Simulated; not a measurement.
Run report: Ta$_{2}$Si, geometry relaxation (part 1 of 2)

- system: Ta$_{2}$Si (6 atoms in the cell)
- method: DFT PBE, scalar-relativistic, plane waves, PAW, no spin polarisation

The structure was made by a generator, so it may or may not be a known phase. Figures and captions count atoms from 1; the log counts them from 0 in places.

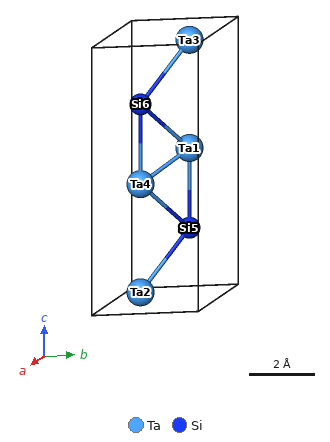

*The starting structure (ball-and-stick view of the cell of the calculation, seen slightly off an axis; atoms are numbered from 1 in the order of the input).*

Input file
```yaml
crystal:
  lattice:
    - [3.32469594, 0.0, 0.0]
    - [-1.66234797, 2.87927115, 0.0]
    - [0.0, 0.0, 8.57312978]
  atoms:
    - { symbol: Ta, position: [0.33333333, 0.66666667, 0.54799998] }
    - { symbol: Ta, position: [0.66666667, 0.33333333, 0.04799998] }
    - { symbol: Ta, position: [0.33333333, 0.66666667, 0.95200002] }
    - { symbol: Ta, position: [0.66666667, 0.33333333, 0.45200002] }
    - { symbol: Si, position: [0.33333333, 0.66666667, 0.25] }
    - { symbol: Si, position: [0.66666667, 0.33333333, 0.75] }
basis:
  ecutwfc: 420
kpoints:
  mp_grid: { grid: [6, 6, 2] }
hamiltonian:
  xc: pbe
scf:
  occupations: { method: gaussian, width: 0.1 }
  lower_state_search: "off"
output:
  forces: true
  stress: true
  eigenvalues: true
relax:
  adjacent_minimum: "off"
  f_tol: 0.04
  max_steps: 70
  cell: { stress_tol: 0.4 }
```

Hardware: 1 thread of Intel Xeon (Granite Rapids), 16 GiB of memory available, shared host.

Run as:
```bash
dft run input.yaml --threads 1 --pin off --max-ram 2560MiB --backend cpu --events-out ev --progress --plain --runs-dir out
```

The program's output
```
Engine: dft, x86_64-unknown-linux-gnu
Pseudopotentials: kind: paw
Pseudopotential: Ta, paw, valence charge 13, recommended cutoff 420 eV (normal), Ta.paw
Pseudopotential: Si, paw, valence charge 4, recommended cutoff 420 eV (normal), Si.paw
Functional definition: PBE
  parameter kappa = 0.804
  parameter beta = 0.06672455060314922
  exchange = pbe_x(kappa = kappa, mu = beta*pi^2/3)
  correlation = pbe_c(beta = beta)
Crystal: 6 atoms, lattice volume = 82.068 Å³
Basis set: ecut = 420 eV, 1637 PW (Γ), exchange–correlation on 48×48×120 points (8 copies of the dense FFT grid, shifted against one another)
Bands: 36, of which v1, the nominal top of the filled ones, is band 30 counted from 1 (29 counted from 0)
Symmetry: 24 space group operations
Space group: P63/mmc (ITA 194), of the structure as read, at distance tolerance 4.3e-5 Å
k-points: 14 of 72
Non-local potential: Ta, projectors of the file, l = 0: 3, l = 1: 2, l = 2: 2, l = 3: 1
Non-local potential: Si, projectors of the file, l = 0: 2, l = 1: 2, l = 2: 2
PAW form: soft (Blöchl's): semilocal exchange-correlation on the pseudo side does not see the compensation charge
PAW one-centre angular grid: Ta, 590 points (default); XC on 64 Gauss nodes
PAW one-centre angular grid: Si, 110 points (default); XC on 64 Gauss nodes
Initial density: superposition of atomic densities (neutral atoms: chi_scale 0, normalization atom), corrected by the library's trained network
Initial wavefunctions: pseudopotential atomic-orbital guess
Functional: x = pbe(κ = 0.804, μ = 0.2195149727645171), c = pbe(β = 0.06672455060314922)
SCF iter   1: F=—  HF=-40976.372155 eV  |F-HF|=—  |Δ(HF+E_count)|=         —  Δρ=2.15e-2  dr2=2.96e-1  ethr=1.77e-3  ⟨swp⟩=6.7  Hψ=2281  notcnv=0
preconditioner: auto → Kerker (q_TF=auto, 2.590 Å⁻¹)  [metal: Δε(μ)=0.094 eV  Ē_g=5.950 eV  σ=0.100 eV  W_gap=0.49  n_scr=24 (ndim 8)  ℏωp=21.7 eV  f_vac=0.000  D(μ)=3.65/eV (n_scr^D=36)]
SCF iter   2: F=—  HF=-40976.313531 eV  |F-HF|=—  |Δ(HF+E_count)|=   5.86e-2  Δρ=1.21e-2  dr2=1.00e-1  ethr=4.93e-4  ⟨swp⟩=1.1  Hψ=617  notcnv=0
preconditioner: auto → Resta (q_TF=auto, 2.590 Å⁻¹)  ε∞=14.2  [insulator: Δε(μ)=0.132 eV  Ē_g=5.963 eV  σ=0.100 eV  W_gap=0.63  n_scr=24 (ndim 8)  ℏωp=21.7 eV  f_vac=0.000  D(μ)=3.55/eV (n_scr^D=36)  ε∞_Penn≈14.2]
SCF iter   3: F=—  HF=-40976.284323 eV  |F-HF|=—  |Δ(HF+E_count)|=   2.92e-2  Δρ=1.82e-3  dr2=3.91e-3  ethr=1.67e-4  ⟨swp⟩=2.0  Hψ=658  notcnv=0
SCF iter   4: F=—  HF=-40976.283519 eV  |F-HF|=—  |Δ(HF+E_count)|=   8.03e-4  Δρ=4.77e-4  dr2=1.54e-4  ethr=6.51e-6  ⟨swp⟩=2.0  Hψ=679  notcnv=0
SCF iter   5: F=—  HF=-40976.283523 eV  |F-HF|=—  |Δ(HF+E_count)|=   3.57e-6  Δρ=7.00e-5  dr2=5.16e-6  ethr=2.56e-7  ⟨swp⟩=2.2  Hψ=651  notcnv=0
SCF iter   6: F=—  HF=-40976.283547 eV  |F-HF|=—  |Δ(HF+E_count)|=   2.43e-5  Δρ=1.22e-5  dr2=1.31e-7  ethr=8.60e-9  ⟨swp⟩=2.0  Hψ=695  notcnv=0
SCF iter   7: F=-40976.283547 eV  HF=-40976.283547 eV  |F-HF|=1.67e-10  |Δ(HF+E_count)|=   1.91e-9  Δρ=2.07e-6  dr2=3.34e-9  ethr=1.67e-10  ⟨swp⟩=7.9  Hψ=2020  notcnv=0
SCF 1 converged in 7 iterations: F = -40976.283547 eV  dr2 = 3.34e-9
  greatest PAW one-centre occupation: 0.999 electrons in one spin orbital (limit 2), on the Ta atom at site 3 (counted from 0), in its partial waves of l = 0
relax step   1: F+E_penalty+E_count = -40976.28354728 eV  Δ(F+E_penalty+E_count) = +0.000e0 eV  max|allowed force component| = 1.561e1 eV/Å  Δτ_max = 0.0000 Å  P = +138.389 GPa  Ω = 82.068 Å³  (7 SCF iters, dr2 threshold 1.00e-7 eV, accepted)
Crystal: 6 atoms, lattice volume = 92.285 Å³
Basis set: ecut = 420 eV, 1799 PW (Γ), exchange–correlation on 48×48×120 points (8 copies of the dense FFT grid, shifted against one another)
Initial density: handed on by an earlier stage of this run
Initial wavefunctions: those handed on with the density
SCF iter   1: F=—  HF=-40990.631105 eV  |F-HF|=—  |Δ(HF+E_count)|=         —  Δρ=4.08e-2  dr2=4.71e0  ethr=3.10e-3  ⟨swp⟩=7.6  Hψ=2279  notcnv=0
preconditioner: auto → Kerker (q_TF=auto, 2.539 Å⁻¹)  [metal: Δε(μ)=0.026 eV  Ē_g=5.404 eV  σ=0.100 eV  W_gap=0.14  n_scr=36 (ndim 8)  ℏωp=20.5 eV  f_vac=0.000  D(μ)=9.46/eV (n_scr^D=138)]
SCF iter   2: F=—  HF=-40989.978335 eV  |F-HF|=—  |Δ(HF+E_count)|=   6.53e-1  Δρ=2.10e-2  dr2=1.22e0  ethr=3.10e-3  ⟨swp⟩=2.9  Hψ=818  notcnv=0  defer=11
SCF iter   3: F=—  HF=-40989.739004 eV  |F-HF|=—  |Δ(HF+E_count)|=   2.39e-1  Δρ=3.02e-3  dr2=9.75e-3  ethr=2.03e-3  ⟨swp⟩=2.8  Hψ=764  notcnv=0  defer=11
SCF iter   4: F=—  HF=-40989.737908 eV  |F-HF|=—  |Δ(HF+E_count)|=   1.10e-3  Δρ=8.34e-4  dr2=8.34e-4  ethr=1.63e-5  ⟨swp⟩=2.1  Hψ=808  notcnv=0  defer=9
SCF iter   5: F=—  HF=-40989.737908 eV  |F-HF|=—  |Δ(HF+E_count)|=   1.76e-7  Δρ=1.97e-4  dr2=4.17e-5  ethr=1.39e-6  ⟨swp⟩=2.4  Hψ=632  notcnv=0  defer=9
SCF iter   6: F=—  HF=-40989.737941 eV  |F-HF|=—  |Δ(HF+E_count)|=   3.33e-5  Δρ=4.57e-5  dr2=1.97e-6  ethr=6.96e-8  ⟨swp⟩=2.0  Hψ=646  notcnv=0  defer=9
SCF iter   7: F=-40989.737941 eV  HF=-40989.737941 eV  |F-HF|=1.03e-8  |Δ(HF+E_count)|=   2.01e-7  Δρ=6.45e-6  dr2=3.94e-8  ethr=1.00e-9  ⟨swp⟩=8.8  Hψ=2129  notcnv=0
SCF 2 converged in 7 iterations: F = -40989.737941 eV  dr2 = 3.94e-8
relax step   2: F+E_penalty+E_count = -40989.73794122 eV  Δ(F+E_penalty+E_count) = -1.345e1 eV  max|allowed force component| = 9.654e0 eV/Å  Δτ_max = 0.1346 Å  P = +63.404 GPa  Ω = 92.285 Å³  energy of the carried Pulay correction = -6.816e-3 eV  (7 SCF iters, dr2 threshold 6.00e-7 eV, accepted)
[... from here on the SCF iterations and repeated set-up lines of each step are left out, up to the last step ...]
SCF 3 converged in 7 iterations: F = -40996.854618 eV  dr2 = 2.34e-8
relax step   3: F+E_penalty+E_count = -40996.85461819 eV  Δ(F+E_penalty+E_count) = -7.117e0 eV  max|allowed force component| = 2.078e0 eV/Å  Δτ_max = 0.1947 Å  P = +28.259 GPa  Ω = 98.529 Å³  energy of the carried Pulay correction = -1.060e-2 eV  (7 SCF iters, dr2 threshold 6.00e-7 eV, accepted)
SCF 4 converged in 6 iterations: F = -40998.112490 eV  dr2 = 4.89e-8
relax step   4: F+E_penalty+E_count = -40998.11248951 eV  Δ(F+E_penalty+E_count) = -1.258e0 eV  max|allowed force component| = 1.167e-1 eV/Å  Δτ_max = 0.0426 Å  P = +9.317 GPa  Ω = 106.808 Å³  energy of the carried Pulay correction = -1.525e-2 eV  (6 SCF iters, dr2 threshold 6.00e-7 eV, accepted)
SCF 5 converged in 6 iterations: F = -40998.310803 eV  dr2 = 1.69e-8
relax step   5: F+E_penalty+E_count = -40998.31080333 eV  Δ(F+E_penalty+E_count) = -1.983e-1 eV  max|allowed force component| = 9.781e-2 eV/Å  Δτ_max = 0.0007 Å  P = +0.885 GPa  Ω = 111.988 Å³  energy of the carried Pulay correction = -1.795e-2 eV  (6 SCF iters, dr2 threshold 6.00e-7 eV, accepted)
SCF 6 converged in 6 iterations: F = -40998.434298 eV  dr2 = 9.86e-9
relax step   6: F+E_penalty+E_count = -40998.43429786 eV  Δ(F+E_penalty+E_count) = -1.235e-1 eV  max|allowed force component| = 6.065e-2 eV/Å  Δτ_max = 0.0007 Å  P = -1.336 GPa  Ω = 112.697 Å³  energy of the carried Pulay correction = -1.831e-2 eV  (6 SCF iters, dr2 threshold 6.00e-7 eV, accepted)
SCF 7 converged in 6 iterations: F = -40998.520236 eV  dr2 = 4.20e-9
relax step   7: F+E_penalty+E_count = -40998.52023566 eV  Δ(F+E_penalty+E_count) = -8.594e-2 eV  max|allowed force component| = 1.947e-1 eV/Å  Δτ_max = 0.0077 Å  P = -1.567 GPa  Ω = 112.269 Å³  energy of the carried Pulay correction = -1.810e-2 eV  (6 SCF iters, dr2 threshold 6.00e-7 eV, accepted)
SCF 8 converged in 6 iterations: F = -40998.951878 eV  dr2 = 7.80e-9
relax step   8: F+E_penalty+E_count = -40998.95187757 eV  Δ(F+E_penalty+E_count) = -4.316e-1 eV  max|allowed force component| = 3.294e-1 eV/Å  Δτ_max = 0.0043 Å  P = -0.671 GPa  Ω = 109.877 Å³  energy of the carried Pulay correction = -1.687e-2 eV  (6 SCF iters, dr2 threshold 6.00e-7 eV, accepted)
SCF 9 converged in 6 iterations: F = -40999.468361 eV  dr2 = 1.79e-9
relax step   9: F+E_penalty+E_count = -40999.46836057 eV  Δ(F+E_penalty+E_count) = -5.165e-1 eV  max|allowed force component| = 2.238e-1 eV/Å  Δτ_max = 0.0013 Å  P = -0.596 GPa  Ω = 107.702 Å³  energy of the carried Pulay correction = -1.572e-2 eV  (6 SCF iters, dr2 threshold 6.00e-7 eV, accepted)
SCF 10 converged in 6 iterations: F = -40999.923196 eV  dr2 = 2.42e-8
relax step  10: F+E_penalty+E_count = -40999.92319574 eV  Δ(F+E_penalty+E_count) = -4.548e-1 eV  max|allowed force component| = 1.222e-1 eV/Å  Δτ_max = 0.0038 Å  P = +0.469 GPa  Ω = 104.789 Å³  energy of the carried Pulay correction = -1.415e-2 eV  (6 SCF iters, dr2 threshold 6.00e-7 eV, accepted)
SCF 11 converged in 6 iterations: F = -41000.217724 eV  dr2 = 3.91e-8
relax step  11: F+E_penalty+E_count = -41000.21772444 eV  Δ(F+E_penalty+E_count) = -2.945e-1 eV  max|allowed force component| = 5.523e-2 eV/Å  Δτ_max = 0.0044 Å  P = +1.390 GPa  Ω = 102.311 Å³  energy of the carried Pulay correction = -1.278e-2 eV  (6 SCF iters, dr2 threshold 6.00e-7 eV, accepted)
SCF 12 converged in 6 iterations: F = -41000.383294 eV  dr2 = 1.69e-8
relax step  12: F+E_penalty+E_count = -41000.38329438 eV  Δ(F+E_penalty+E_count) = -1.656e-1 eV  max|allowed force component| = 5.207e-2 eV/Å  Δτ_max = 0.0001 Å  P = +1.343 GPa  Ω = 100.428 Å³  energy of the carried Pulay correction = -1.171e-2 eV  (6 SCF iters, dr2 threshold 6.00e-7 eV, accepted)
SCF 13 converged in 6 iterations: F = -41000.366712 eV  dr2 = 5.04e-9
relax step  13: F+E_penalty+E_count = -41000.36671227 eV  Δ(F+E_penalty+E_count) = +1.658e-2 eV  max|allowed force component| = 4.431e-1 eV/Å  Δτ_max = 0.0165 Å  P = +1.190 GPa  Ω = 100.430 Å³  energy of the carried Pulay correction = -1.171e-2 eV  (6 SCF iters, dr2 threshold 6.00e-7 eV, rejected (line search))
SCF 14 converged in 7 iterations: F = -41000.385801 eV  dr2 = 2.94e-10
relax step  14: F+E_penalty+E_count = -41000.38580112 eV  Δ(F+E_penalty+E_count) = -2.507e-3 eV  max|allowed force component| = 2.308e-2 eV/Å  Δτ_max = 0.0012 Å  P = +0.194 GPa  Ω = 100.945 Å³  energy of the carried Pulay correction = -1.200e-2 eV  (7 SCF iters, accepted)
SCF 15 converged in 6 iterations: F = -41000.386208 eV  dr2 = 1.69e-10
relax step  15: F+E_penalty+E_count = -41000.38620818 eV  Δ(F+E_penalty+E_count) = -4.071e-4 eV  max|allowed force component| = 7.323e-3 eV/Å  Δτ_max = 0.0010 Å  P = +0.008 GPa  Ω = 100.968 Å³  energy of the carried Pulay correction = -1.201e-2 eV  (6 SCF iters, dr2 threshold 6.00e-7 eV, accepted)
SCF 16 converged in 6 iterations: F = -41000.835099 eV  dr2 = 3.03e-10
relax step  16: F+E_penalty+E_count = -41000.83509856 eV  Δ(F+E_penalty+E_count) = -4.489e-1 eV  max|allowed force component| = 2.727e-2 eV/Å  Δτ_max = 0.0000 Å  P = +4.307 GPa  Ω = 100.968 Å³  stress off target by 1.24e1 GPa  SCF on the basis re-selected at this cell (its energy is not comparable with the rows above)  (6 SCF iters)
SCF 17 converged in 6 iterations: F = -41001.016467 eV  dr2 = 5.58e-9
relax step  17: F+E_penalty+E_count = -41001.01646709 eV  Δ(F+E_penalty+E_count) = -1.814e-1 eV  max|allowed force component| = 1.871e-1 eV/Å  Δτ_max = 0.0011 Å  P = +2.601 GPa  Ω = 101.258 Å³  energy of the carried Pulay correction = -6.601e-5 eV  (6 SCF iters, dr2 threshold 6.00e-7 eV, accepted)
SCF 18 converged in 6 iterations: F = -41001.236556 eV  dr2 = 7.66e-9
relax step  18: F+E_penalty+E_count = -41001.23655559 eV  Δ(F+E_penalty+E_count) = -2.201e-1 eV  max|allowed force component| = 5.660e-2 eV/Å  Δτ_max = 0.0135 Å  P = +1.732 GPa  Ω = 100.889 Å³  energy of the carried Pulay correction = +9.457e-5 eV  (6 SCF iters, dr2 threshold 6.00e-7 eV, accepted)
SCF 19 converged in 5 iterations: F = -41001.252327 eV  dr2 = 7.48e-8
relax step  19: F+E_penalty+E_count = -41001.25232673 eV  Δ(F+E_penalty+E_count) = -1.577e-2 eV  max|allowed force component| = 1.947e-1 eV/Å  Δτ_max = 0.0035 Å  P = +1.910 GPa  Ω = 100.375 Å³  energy of the carried Pulay correction = +2.983e-4 eV  (5 SCF iters, dr2 threshold 6.00e-7 eV, accepted)
SCF 20 converged in 6 iterations: F = -41001.276611 eV  dr2 = 6.37e-10
relax step  20: F+E_penalty+E_count = -41001.27661107 eV  Δ(F+E_penalty+E_count) = -2.428e-2 eV  max|allowed force component| = 1.029e-1 eV/Å  Δτ_max = 0.0087 Å  P = -1.068 GPa  Ω = 102.042 Å³  energy of the carried Pulay correction = -2.611e-4 eV  (6 SCF iters, dr2 threshold 6.00e-7 eV, accepted)
SCF 21 converged in 6 iterations: F = -41001.280368 eV  dr2 = 4.67e-10
relax step  21: F+E_penalty+E_count = -41001.28036753 eV  Δ(F+E_penalty+E_count) = -3.756e-3 eV  max|allowed force component| = 8.455e-3 eV/Å  Δτ_max = 0.0033 Å  P = -0.209 GPa  Ω = 101.600 Å³  energy of the carried Pulay correction = -1.139e-4 eV  (6 SCF iters, dr2 threshold 6.00e-7 eV, accepted)
Basis set: ecut = 420 eV, 1941 PW (Γ), exchange–correlation on 40×40×180 points (8 copies of the dense FFT grid, shifted against one another)
iter 1 solved again at ethr=2.49e-7 eV; its pass at ethr=3.10e-3 eV (dr2=1.49e-4 eV) is discarded
SCF iter   1: F=—  HF=-41001.282703 eV  |F-HF|=—  |Δ(HF+E_count)|=         —  Δρ=3.30e-4  dr2=5.15e-6  ethr=2.49e-7  ⟨swp⟩=3.1  Hψ=3307  notcnv=0
preconditioner: auto → Kerker (q_TF=auto, 2.499 Å⁻¹)  [metal: Δε(μ)=0.048 eV  Ē_g=4.879 eV  σ=0.100 eV  W_gap=0.27  n_scr=28 (ndim 8)  ℏωp=19.5 eV  f_vac=0.000  D(μ)=8.18/eV (n_scr^D=94)]
SCF iter   2: F=—  HF=-41001.282739 eV  |F-HF|=—  |Δ(HF+E_count)|=   3.60e-5  Δρ=1.70e-4  dr2=1.41e-6  ethr=8.58e-9  ⟨swp⟩=2.1  Hψ=774  notcnv=0
iter 3 did not close the SCF: its close was put off for the readings that it lacked (scf_convergence_deferred on its scf_iter line)
SCF iter   3: F=-41001.282775 eV  HF=-41001.282775 eV  |F-HF|=4.34e-9  |Δ(HF+E_count)|=   3.62e-5  Δρ=3.35e-6  dr2=2.97e-9  ethr=2.34e-9  ⟨swp⟩=2.0  Hψ=809  notcnv=0
iter 4 did not close the SCF: its close was put off for the readings that it lacked (scf_convergence_deferred on its scf_iter line)
SCF iter   4: F=-41001.282775 eV  HF=-41001.282775 eV  |F-HF|=2.91e-11  |Δ(HF+E_count)|=   5.82e-9  Δρ=5.59e-7  dr2=1.67e-10  ethr=4.96e-12  ⟨swp⟩=2.1  Hψ=921  notcnv=0
iter 5 did not close the SCF: its close was put off for the readings that it lacked (scf_convergence_deferred on its scf_iter line)
SCF iter   5: F=-41001.282775 eV  HF=-41001.282775 eV  |F-HF|=2.18e-11  |Δ(HF+E_count)|=  3.64e-11  Δρ=8.34e-8  dr2=7.74e-12  ethr=1.00e-12  ⟨swp⟩=1.0  Hψ=504  notcnv=0
SCF iter   6: F=-41001.282775 eV  HF=-41001.282775 eV  |F-HF|=2.18e-11  |Δ(HF+E_count)|=  7.28e-12  Δρ=1.08e-8  dr2=1.87e-13  ethr=1.00e-12  ⟨swp⟩=1.9  Hψ=1140  notcnv=0
SCF 22 converged in 6 iterations: F = -41001.282775 eV  dr2 = 1.87e-13
relax step  22: F+E_penalty+E_count = -41001.28277546 eV  Δ(F+E_penalty+E_count) = -2.408e-3 eV  max|allowed force component| = 8.323e-3 eV/Å  Δτ_max = 0.0000 Å  P = -0.195 GPa  Ω = 101.600 Å³  stress off target by 2.47e-1 GPa  SCF on the basis re-selected at this cell (its energy is not comparable with the rows above)  (6 SCF iters)
```

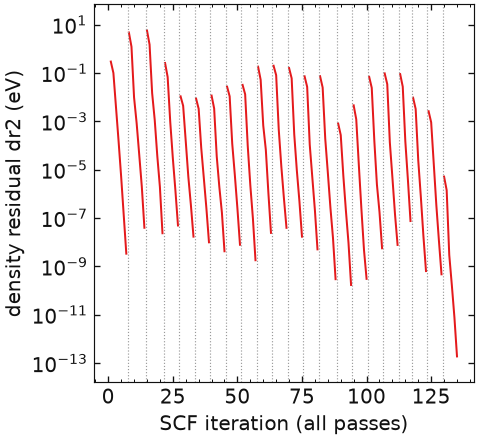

*Convergence of the self-consistent field: density residual dr2 against the SCF iteration. The dotted lines part the SCF passes of the relaxation: geometry steps, rejected trials and re-solves on a re-selected basis.*

The 22 passes take 5 to 7 iterations each, 135 in all.

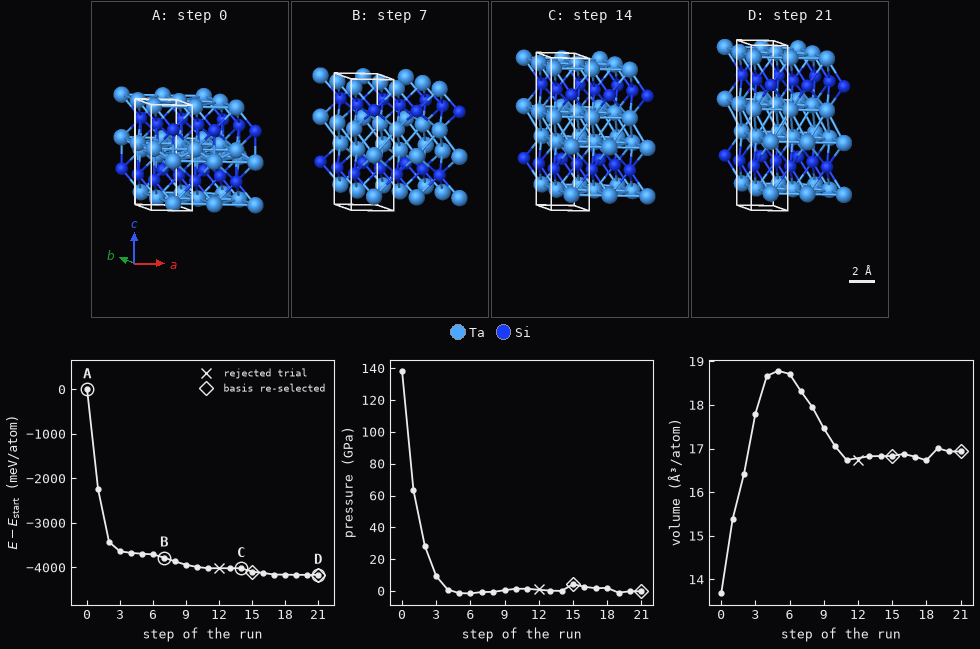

*Frames of the relaxation (ball-and-stick view of the cell of the calculation, repeated 3 × 3 × 1, seen slightly off an axis) above the curves, on which the letters mark them (the first geometry is step 0 here and step 1 in the log).*

Cost: the PBE cell relaxation behind this (6 atoms in its input) took 42 s on one thread of Intel Xeon 6975P-C (Granite Rapids). The machine was shared, and the program was a development build.
